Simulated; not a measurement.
**The Hf2NS2 MXene monolayer between two gates**

How does the Hf2NS2 MXene monolayer take up charge from its gate?

Calculated with an electronic-structure code; plane-wave DFT, PBE-D3(BJ), built-in PAW.

### 1. The starting structure

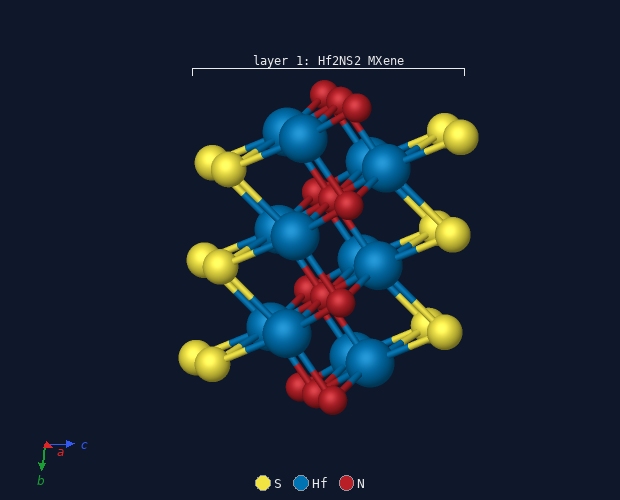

The starting structure, seen from the side, with the c axis across the page (sulfur yellow, hafnium blue, nitrogen red). 2×3×1 cells are drawn. Some periodic images of atoms are drawn too.

The cell holds 5 atoms: 2 S, 2 Hf and 1 N. Cell: a = 3.217 Å, b = 3.217 Å, c = 43.448 Å, α = 90.0°, β = 90.0°, γ = 120.0°. Vacuum lies along c.

### 2. Relaxing the slab

The starting cell is a guess, so the in-plane lattice and the atoms are relaxed first, with the slab cut off from its images along the normal.

The input, input.yaml:

```yaml
crystal:
  lattice:
    - [3.2175, 0.0, 0.0]
    - [-1.60875, 2.7864367367, 0.0]
    - [0.0, 0.0, 43.4484494511]
  atoms:
    - { symbol: S, position: [0.3333333333, 0.6666666667, 0.4280935277] }
    - { symbol: Hf, position: [0.6666666667, 0.3333333333, 0.4707805504], spin: 1.0 }
    - { symbol: "N", position: [0.0, 0.0, 0.5] }
    - { symbol: Hf, position: [0.3333333333, 0.6666666667, 0.5292194496], spin: 1.0 }
    - { symbol: S, position: [0.6666666667, 0.3333333333, 0.5719064723] }
  periodic: [true, true, false]
magnetization:
  spin_polarized: true
kpoints:
  mp_grid: { grid: [12, 12, 1] }
hamiltonian:
  xc: pbe
  dispersion: d3bj
scf:
  occupations: { method: fermi_dirac, width: 0.05 }
  convergence: { dr2_threshold: 1.0e-09 }
relax:
  f_tol: 0.004
  max_steps: 90
  cell: {}
output:
  write_potential: true
  write_density: true
  volumetric_format: npy
```

The run is started by

```
dft run input.yaml --threads 4 --pin off --max-ram 12288MiB --backend cpu --events-out ev --progress --plain --runs-dir out
```

Numbers of over 12 decimals in the logs are rounded to 6 here.

Log:

```text
Warning: relax.cell: scf.convergence.dr2_threshold = 1e-9 eV is looser than the 1.8938525231e-10 eV advised for a relaxation that steers and ends on the stress (1e-10 eV for each atom of the cell: 5, times the square of relax.cell.stress_2d_tol = 0.05 N/m over 16.2 Å (the atoms' height at the walk's start and 5 Å past either face), 3.077e-2 GPa, over a crystal's default 0.05). What an SCF threshold leaves in a stress goes as its square root, and in the free energy as the threshold itself, and one threshold admits the most on a small cell: [figures from the program's tests cut] Set scf.convergence.dr2_threshold to 1.8938525231e-10 eV or tighter. [rest of the remark cut]
Engine: dft, aarch64-unknown-linux-gnu
Pseudopotentials: kind: paw
Pseudopotential: S, paw, valence charge 6, recommended cutoff 420 eV (normal), S.paw
Pseudopotential: Hf, paw, valence charge 26, recommended cutoff 420 eV (normal), Hf.paw
Pseudopotential: N, paw, valence charge 5, recommended cutoff 420 eV (normal), N.paw
Functional definition: PBE
  parameter kappa = 0.804
  parameter beta = 0.066725
  exchange = pbe_x(kappa = kappa, mu = beta*pi^2/3)
  correlation = pbe_c(beta = beta)
Crystal: 5 atoms, lattice volume = 389.531 Å³
Basis set: ecut = 420 eV, 7717 PW (Γ), exchange–correlation on 48×48×600 points (8 copies of the dense FFT grid, shifted against one another)
Bands: 43, of which v1, the nominal top of the filled ones, is band 35 counted from 1 (34 counted from 0)
Symmetry: 12 space group operations
Space group: P-3m1 (ITA 164), of the structure as read, at distance tolerance 7.3e-5 Å
Magnetic group: BNS 164.85 (UNI 1315), of the structure as read, at distance tolerance 7.3e-5 Å
k-points: 19 of 144
Non-local potential: S, projectors of the file, l = 0: 2, l = 1: 2, l = 2: 2
Non-local potential: Hf, projectors of the file, l = 0: 3, l = 1: 2, l = 2: 2, l = 3: 3
Non-local potential: N, projectors of the file, l = 0: 2, l = 1: 2, l = 2: 1
PAW form: soft (Blöchl's): semilocal exchange-correlation on the pseudo side does not see the compensation charge
PAW one-centre angular grid: S, 110 points (default); XC on 64 Gauss nodes
PAW one-centre angular grid: Hf, 590 points (default); XC on 64 Gauss nodes
PAW one-centre angular grid: N, 110 points (default); XC on 64 Gauss nodes
Initial density: superposition of atomic densities (neutral atoms: chi_scale 0, normalization atom)
Starting moments: Σ|m| = 2 μB on 2 of 5 sites
Initial wavefunctions: pseudopotential atomic-orbital guess
Functional: x = pbe(κ = 0.804, μ = 0.219515), c = pbe(β = 0.066725)
SCF iter   1: F=—  HF=-33641.155114 eV  |F-HF|=—  |Δ(HF+E_count)|=         —  Δρ=2.26e-2 (↑2.26e-2 ↓2.13e-2)  dr2=9.30e0  dr2_m=1.48e-1  M=0.452 μB ∫|m|=0.695 μB  β_m=0.30  ethr=3.10e-3  ⟨swp⟩=15.1  Hψ=11127  notcnv=0  defer=2
Mixer restart at iter 1: flushing history
preconditioner: auto → LDOS  [metal: Δε(μ)=0.013 eV  Ē_g=16.507 eV  σ=0.050 eV  W_gap=0.07  n_scr=28 (ndim 8)  ℏωp=15.2 eV  f_vac=0.773  D(μ)=1.80/eV (n_scr^D=12)]
spin=Collinear: LDOS preconditioning applied to the charge; magnetization (m = ρ↑ − ρ↓) channel mixes plain (no charge-response kernel on spin).
SCF iter   2: F=—  HF=-33639.182248 eV  |F-HF|=—  |Δ(HF+E_count)|=    1.97e0  Δρ=1.14e-2 (↑1.14e-2 ↓9.40e-3)  dr2=2.01e0  dr2_m=8.29e-2  M=0.358 μB ∫|m|=0.600 μB  β_m=0.41  ethr=3.10e-3  ⟨swp⟩=4.0  Hψ=4081  notcnv=0  defer=99
SCF iter   3: F=—  HF=-33638.860424 eV  |F-HF|=—  |Δ(HF+E_count)|=   3.22e-1  Δρ=5.24e-3 (↑5.24e-3 ↓3.87e-3)  dr2=3.25e-1  dr2_m=2.42e-2  M=0.239 μB ∫|m|=0.420 μB  β_m=0.61  ethr=2.91e-3  ⟨swp⟩=3.0  Hψ=3108  notcnv=0  defer=102
SCF iter   4: F=—  HF=-33638.946500 eV  |F-HF|=—  |Δ(HF+E_count)|=   8.61e-2  Δρ=1.69e-3 (↑1.69e-3 ↓1.66e-3)  dr2=2.48e-2  dr2_m=2.57e-3  M=0.105 μB ∫|m|=0.190 μB  β_m=0.58  ethr=4.71e-4  ⟨swp⟩=3.4  Hψ=3588  notcnv=0  defer=102
SCF iter   5: F=—  HF=-33638.951259 eV  |F-HF|=—  |Δ(HF+E_count)|=         —  Δρ=9.64e-4 (↑9.64e-4 ↓8.95e-4)  dr2=1.98e-3  dr2_m=2.38e-3  M=0.043 μB ∫|m|=0.105 μB  β_m=0.58  ethr=3.59e-5  ⟨swp⟩=3.8  Hψ=4491  notcnv=0  defer=102
SCF iter   6: F=—  HF=-33638.953417 eV  |F-HF|=—  |Δ(HF+E_count)|=   2.16e-3  Δρ=5.46e-4 (↑5.46e-4 ↓4.93e-4)  dr2=3.38e-4  dr2_m=8.39e-4  M=0.026 μB ∫|m|=0.066 μB  β_m=0.77  ethr=2.86e-6  ⟨swp⟩=3.3  Hψ=3687  notcnv=0  defer=102
SCF iter   7: F=—  HF=-33638.954577 eV  |F-HF|=—  |Δ(HF+E_count)|=   1.16e-3  Δρ=2.22e-4 (↑2.03e-4 ↓2.22e-4)  dr2=7.86e-5  dr2_m=1.36e-4  M=0.011 μB ∫|m|=0.029 μB  β_m=0.77  ethr=4.90e-7  ⟨swp⟩=3.4  Hψ=3915  notcnv=0  defer=102
SCF iter   8: F=—  HF=-33638.954761 eV  |F-HF|=—  |Δ(HF+E_count)|=   1.83e-4  Δρ=6.70e-5 (↑6.70e-5 ↓6.49e-5)  dr2=2.30e-5  dr2_m=1.17e-5  M=0.003 μB ∫|m|=0.009 μB  β_m=0.73  ethr=1.14e-7  ⟨swp⟩=3.5  Hψ=4147  notcnv=0  defer=102
SCF iter   9: F=—  HF=-33638.954783 eV  |F-HF|=—  |Δ(HF+E_count)|=   2.26e-5  Δρ=2.03e-5 (↑2.03e-5 ↓1.26e-5)  dr2=1.55e-6  dr2_m=7.49e-7  M=0.000 μB ∫|m|=0.002 μB  β_m=0.72  ethr=3.33e-8  ⟨swp⟩=3.3  Hψ=3740  notcnv=0  defer=102
SCF iter  10: F=—  HF=-33638.954784 eV  |F-HF|=—  |Δ(HF+E_count)|=   7.07e-7  Δρ=4.56e-6 (↑4.56e-6 ↓4.20e-6)  dr2=2.23e-8  dr2_m=6.02e-8  M=0.000 μB ∫|m|=0.000 μB  β_m=0.81  ethr=2.25e-9  ⟨swp⟩=3.9  Hψ=4383  notcnv=0  defer=102
SCF iter  11: F=—  HF=-33638.954784 eV  |F-HF|=—  |Δ(HF+E_count)|=   3.37e-7  Δρ=1.26e-6 (↑1.02e-6 ↓1.26e-6)  dr2=7.38e-9  dr2_m=3.54e-9  M=-0.000 μB ∫|m|=0.000 μB  β_m=0.83  ethr=3.24e-11  ⟨swp⟩=4.2  Hψ=4693  notcnv=0  defer=102
SCF iter  12: F=—  HF=-33638.954784 eV  |F-HF|=—  |Δ(HF+E_count)|=   3.32e-8  Δρ=4.54e-7 (↑4.54e-7 ↓2.41e-7)  dr2=2.98e-9  dr2_m=2.02e-10  M=-0.000 μB ∫|m|=0.000 μB  β_m=0.77  ethr=1.07e-11  ⟨swp⟩=3.7  Hψ=3807  notcnv=0  defer=102
SCF iter  13: F=-33638.954784 eV  HF=-33638.954784 eV  |F-HF|=2.31e-9  |Δ(HF+E_count)|=   2.90e-9  Δρ=9.99e-8 (↑9.99e-8 ↓6.07e-8)  dr2=5.44e-11  dr2_m=1.70e-11  M=-0.000 μB ∫|m|=0.000 μB  ethr=1.45e-12  ⟨swp⟩=10.3  Hψ=15411  notcnv=0
WARN: the starting moments were not kept: the SCF closed with an absolute magnetisation of 7.3e-6 μB, where they sum to 2 μB in size (2 sites). That is at most 0.1 of that sum. Measured as dr2_m measures the in/out step, that magnetisation stands 3.6e-12 eV from none, at or under the dr2_threshold of 1.0e-9 eV: it is no larger than a step whose dr2_m would equal this threshold. The system may hold no moment; this SCF [...]
SCF 1 converged in 13 iterations: F = -33638.954784 eV  dr2 = 5.44e-11
[...]
relax step   7: F+E_penalty+E_count = -33639.94703586 eV  Δ(F+E_penalty+E_count) = -9.037e-6 eV  max|allowed force component| = 6.262e-5 eV/Å  Δτ_max = 0.0005 Å  P = -0.000 N/m  Ω = 430.003 Å³  energy of the carried Pulay correction = -7.828e-3 eV  fix = [c, alpha, beta]  reactions: c -0.000 N/m  (5 SCF iters, accepted)
[...]
relax step   8: F+E_penalty+E_count = -33639.95976005 eV  Δ(F+E_penalty+E_count) = -1.272e-2 eV  max|allowed force component| = 3.129e-3 eV/Å  Δτ_max = 0.0000 Å  P = +0.177 N/m  Ω = 430.003 Å³  fix = [c, alpha, beta]  reactions: c +0.000 N/m  stress off target by 1.77e-1 N/m on what of the cell is left free  SCF on the basis re-selected at this cell (its energy is not comparable with the rows above)  (7 SCF iters)
[...]
relax step   9: F+E_penalty+E_count = -33639.95974873 eV  Δ(F+E_penalty+E_count) = +1.132e-5 eV  max|allowed force component| = 1.209e-4 eV/Å  Δτ_max = 0.0017 Å  P = +0.013 N/m  Ω = 430.606 Å³  energy of the carried Pulay correction = -9.859e-5 eV  fix = [c, alpha, beta]  reactions: c +0.000 N/m  (7 SCF iters, accepted)
iter 1 solved again at ethr=2.94e-7 eV; its pass at ethr=3.10e-3 eV (dr2=2.03e-4 eV) is discarded
SCF iter   1: F=—  HF=-33639.960043 eV  |F-HF|=—  |Δ(HF+E_count)|=         —  Δρ=1.46e-6 (↑1.39e-6 ↓1.46e-6)  dr2=3.70e-8  dr2_m=3.29e-11  M=-0.000 μB ∫|m|=0.000 μB  β_m=0.65  ethr=2.94e-7  ⟨swp⟩=6.3  Hψ=19060  notcnv=0
eigensolver tolerance schedule: the retry pair's looser diagonalisation over-reported the residual by 5488.62 of it (diagonalisation noise at 1.09 of the residual, at the tolerance the schedule requests for it); recorded, not acted on — ethr = c·dr2/N_el stays at c = 1.0e-1
preconditioner: auto → LDOS  [metal: Δε(μ)=0.048 eV  Ē_g=16.865 eV  σ=0.050 eV  W_gap=0.24  n_scr=26 (ndim 8)  ℏωp=14.4 eV  f_vac=0.791  D(μ)=1.91/eV (n_scr^D=12)]
spin=Collinear: LDOS preconditioning applied to the charge; magnetization (m = ρ↑ − ρ↓) channel mixes plain (no charge-response kernel on spin).
SCF iter   2: F=—  HF=-33639.959848 eV  |F-HF|=—  |Δ(HF+E_count)|=   1.95e-4  Δρ=1.25e-6 (↑1.25e-6 ↓1.21e-6)  dr2=4.44e-8  dr2_m=1.30e-11  M=-0.000 μB ∫|m|=0.000 μB  β_m=0.30  ethr=5.36e-11  ⟨swp⟩=6.1  Hψ=7246  notcnv=0
SCF iter   3: F=—  HF=-33639.959848 eV  |F-HF|=—  |Δ(HF+E_count)|=   2.16e-7  Δρ=6.59e-7 (↑6.59e-7 ↓6.26e-7)  dr2=8.84e-9  dr2_m=1.49e-11  M=-0.000 μB ∫|m|=0.000 μB  β_m=0.63  ethr=5.36e-11  ⟨swp⟩=3.7  Hψ=3049  notcnv=0
SCF iter   4: F=-33639.959849 eV  HF=-33639.959849 eV  |F-HF|=1.79e-7  |Δ(HF+E_count)|=   4.49e-7  Δρ=2.06e-7 (↑2.00e-7 ↓2.06e-7)  dr2=6.18e-10  dr2_m=5.32e-12  M=-0.000 μB ∫|m|=0.000 μB  ethr=1.45e-12  ⟨swp⟩=15.6  Hψ=17152  notcnv=0
the starting moments were not kept: the SCF closed with an absolute magnetisation of 7.5e-6 μB, where they sum to 2 μB in size (2 sites). That is at most 0.1 of that sum. Measured as dr2_m measures the in/out step, that magnetisation stands 4.0e-12 eV from none, at or under the dr2_threshold of 1.0e-9 eV: it is no larger than a step whose dr2_m would equal this threshold.
SCF 10 converged in 4 iterations: F = -33639.959849 eV  dr2 = 6.18e-10
relax step  10: F+E_penalty+E_count = -33639.95984871 eV  Δ(F+E_penalty+E_count) = -9.998e-5 eV  max|allowed force component| = 1.352e-4 eV/Å  Δτ_max = 0.0000 Å  P = +0.014 N/m  Ω = 430.606 Å³  fix = [c, alpha, beta]  reactions: c +0.000 N/m  stress off target by 1.38e-2 N/m on what of the cell is left free  SCF on the basis re-selected at this cell (its energy is not comparable with the rows above)  (4 SCF iters)
basis re-selected at this cell: Δ(F+E_penalty+E_count) = -9.998e-5 eV, ΔP = +0.000 N/m vs the last step (what re-selecting the basis moved, of the pressure what is left beyond the Pulay correction that the steps carried, after the strain that the cell walked since its last selection, with what the two solves' SCF thresholds leave and, on support functions, any second-order correction that the steps lacked; it is no m [...]
WARN: The output density's exchange-correlation potential varies sharply where the density is thin. Do not read a vacuum level from v_tot or v_xc, or from such a field of the output density. On a cell that repeats whose density bears no net charge and no dipole along the vacuum's axis use v_es (v_loc + v_h of the components); under efield.dipole_correction with no amplitude use v_es + v_field, which holds any externa [...]
SCF converged after 4 iterations
Magnetization: -0.0000 μB (34.5000 up, 34.5000 down)
Absolute magnetization: 0.0000 μB (∫|ρ↑−ρ↓|, with the PAW one-centre terms)
Spin contamination: 0.0000 ħ² per cell (⟨S²⟩ above its minimum at these occupations)
Per-site moments (μB) at R_I (Å): [(1.1737865585995196e-7, 1.031116), (-8.965543395974483e-7, 0.962133), (1.068665094968139e-6, 0.962133), (-8.965543396462276e-7, 0.962133), (1.1737865593184408e-7, 1.031116)]
Free energy (F): -33639.959849 eV
Harris-Foulkes:  -33639.959849 eV  (|F-HF|=1.79e-7)
Internal energy: -33639.945292 eV  (E = F + TS)
E sigma→0 (E₀):  -33639.952570 eV
Entropy (-TS):   -0.014557 eV (-2.911 meV/atom)
Fermi energy:    -5.541933 eV
--- Per-component energies (eV) ---
  E_band       = -1498.743985
  E_kinetic    = 1190.976766
  E_local      = -399221.699562  (includes V_loc(G=0)·N_el)
  E_nonlocal   = -2385.110560
  E_hartree    = 198441.979089
  E_xc         = -856.035335
  E_vxc        = -785.989388  (∫ρ·V_xc dr)
  E_paw        = -15182.184703  (= ΣΔE_a)
  E_vpaw       = 2819.113638  (= ΣTr[D̂ρ^β])
  E_aug_tail   = 0.000092  (compensation charges beyond the density's cutoff)
  E_ewald      = 184373.562770
  E_disp       = -1.433849  (pairwise vdW)
  E_smearing   = -0.014557  (= −TS)
  E_closure    = 0.000000  (closes the sum)
  Σ components = -33639.959849   (vs F -33639.959849, Δ=0.00e0)
--- Forces (eV/Å), atoms counted from 1 ---
  atom   1  S     -0.00000000     0.00000000     0.00002373
  atom   2  Hf    -0.00000000    -0.00000000     0.00013519
  atom   3  N      0.00000000     0.00000000     0.00000000
  atom   4  Hf    -0.00000000     0.00000000    -0.00013519
  atom   5  S     -0.00000000    -0.00000000    -0.00002373
  max |Σ_I F_I| component: 1.97e-17 eV/Å
--- 2D stress c σ (N/m, compression-positive) ---
        0.013774      -0.000000       0.000000
        0.000000       0.013774       0.000000
        0.000000       0.000000       0.000000
  P = ½ c Tr σ = 0.0138 N/m
--- Band table (eV; the first three rows and the last of 38) ---
  k-point 0 ↑: bands = [... 31 lower, -7.4135, -6.3034, -6.3034, -4.8892, -4.8892, -4.6024, -3.5323, -2.8569, ... 4 higher]
  k-point 1 ↑: bands = [... 31 lower, -7.0928, -6.9495, -6.5725, -5.0395, -4.5808, -4.3822, -3.2898, -2.9832, ... 4 higher]
  k-point 2 ↑: bands = [... 31 lower, -7.4724, -7.1780, -6.9512, -5.5728, -4.0586, -3.9579, -3.1966, -2.6387, ... 4 higher]
  k-point 18 ↓: bands = [... 31 lower, -8.9115, -8.4771, -8.4771, -4.0242, -4.0242, -3.4200, -1.6498, -1.6498, ... 4 higher]
  the weakly bound empty levels are not read free of the cell's end (no_gap_told)
--- Relaxed structure (8 steps of the walk, 8 accepted, 2 SCFs on fresh bases) ---
  F+E_penalty+E_count = -33639.95984871 eV   max|allowed force component| = 1.352e-4 eV/Å   (the final SCF, on the basis selected at the relaxed cell)
  cell:  # Å, volume = 430.6062 Å³
    - [3.382888, 0.0, 0.0]
    - [-1.691444, 2.929667, 0.0]
    - [0.0, 0.0, 43.4484494511]
  atoms:
    - { symbol: S, position: [0.333333, 0.666667, 0.434749] }
    - { symbol: Hf, position: [0.666667, 0.333333, 0.470655] }
    - { symbol: N, position: [0, 0, 0.5] }
    - { symbol: Hf, position: [0.333333, 0.666667, 0.529345] }
    - { symbol: S, position: [0.666667, 0.333333, 0.565251] }
```

Wall time 2.3 min (4 threads of Arm Neoverse V1, shared host); peak memory 1.3 GiB; 8.8 min of CPU time.

The steps of the relaxation:

```csv
step,energy less that of the first step (eV),largest force component (eV/Å),volume (Å³)
1,0.0000,2.3956,389.53
2,-0.7611,0.7917,399.91
3,-0.8492,1.4343,439.06
4,-0.9861,0.1206,433.71
5,-0.9914,0.0645,431.00
6,-0.9922,0.0170,429.98
7,-0.9923,0.0001,430.00
8*,-1.0050,0.0031,430.00
9,-1.0050,0.0001,430.61
10*,-1.0051,0.0001,430.61
```

Relaxation steps marked * repeat the geometry before them on a plane-wave basis chosen anew for their cell, so energy and pressure can jump there.

Forces are held to the 12 operations that the run works with; a distortion that breaks them can't arise in this run.

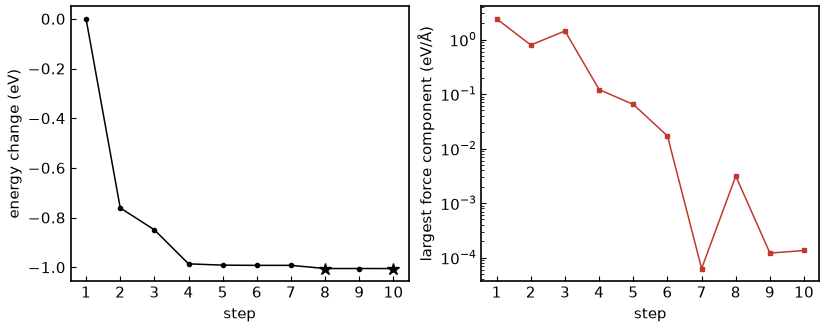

Energy and largest force along the relaxation. Stars mark steps on a basis chosen anew.

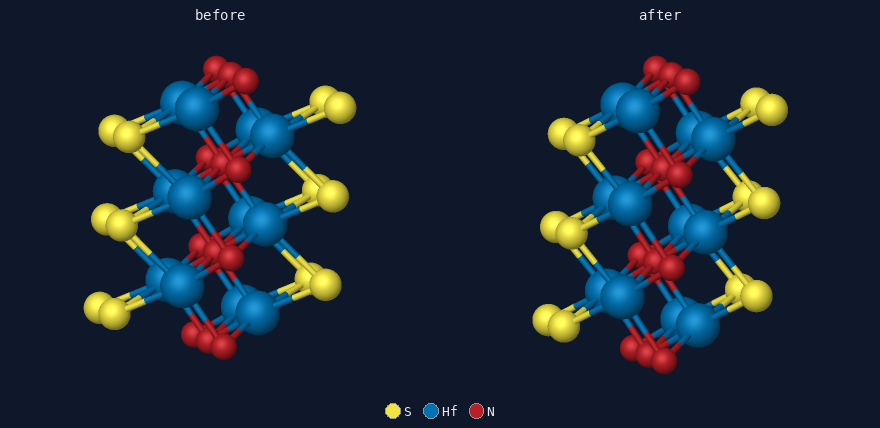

Before and after, at one scale.

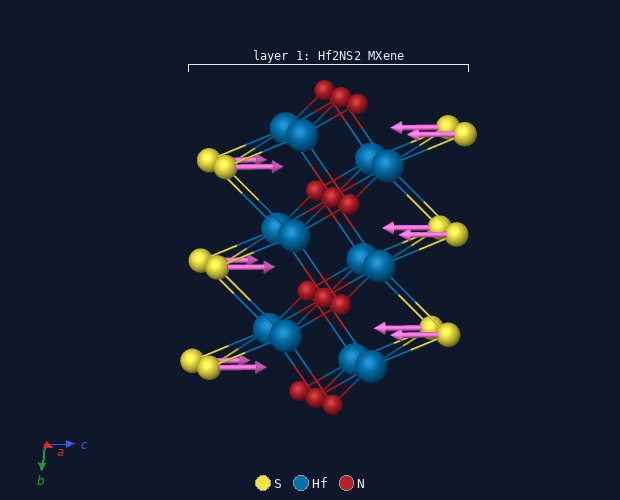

Displacements in the relaxation, exaggerated, measured against the changing cell; the longest in the cell stands for 0.29 Å. 2×3×1 cells are drawn. Some periodic images of atoms are drawn too.

```
cell as run  before  after  change
      a (Å)   3.217  3.383  +5.1 %
      b (Å)   3.217  3.383  +5.1 %
```

The atoms that moved most (Å, along periodic axes as changes of fractional coordinates times the final cell, across vacuum about the mean position):

```
atom     dx     dy      dz  length
  S1  0.000  0.000   0.289   0.289
  S5  0.000  0.000  -0.289   0.289
 Hf4  0.000  0.000   0.005   0.005
 Hf2  0.000  0.000  -0.005   0.005
```

Final coordinates:

```cif
data_structure
_symmetry_space_group_name_H-M 'P 1'
_symmetry_Int_Tables_number 1
_cell_length_a 3.3829
_cell_length_b 3.3829
_cell_length_c 43.4484
_cell_angle_alpha 90.000
_cell_angle_beta 90.000
_cell_angle_gamma 120.000
_cell_volume 430.61
loop_
_atom_site_label
_atom_site_type_symbol
_atom_site_fract_x
_atom_site_fract_y
_atom_site_fract_z
_atom_site_occupancy
S1 S 0.33333 0.66667 0.43475 1
Hf2 Hf 0.66667 0.33333 0.47065 1
N3 N 0.00000 0.00000 0.50000 1
Hf4 Hf 0.33333 0.66667 0.52935 1
S5 S 0.66667 0.33333 0.56525 1
```

This step gave:

| Item | Value |
| --- | --- |
| energy at zero smearing | -33639.9526 eV |

The lattice constant a goes from 3.217 to 3.383 Å.

[end of part 1 of 4]

[Logs are printed without paths, hosts, clocks, repeated set-up lines and the standing remarks that a program may print on its own settings, such as how far it seeks lower states.]

[Hosts, paths, dates, database ids (printed as entryN), source tags and the programs' standing remarks are cut or masked in the printed files.]

[Maps of the electrostatic potential energy from the program leave out the sawtooth potential of an applied field or a dipole correction, so their vacuum need not be flat; planar profiles and work functions include it.]
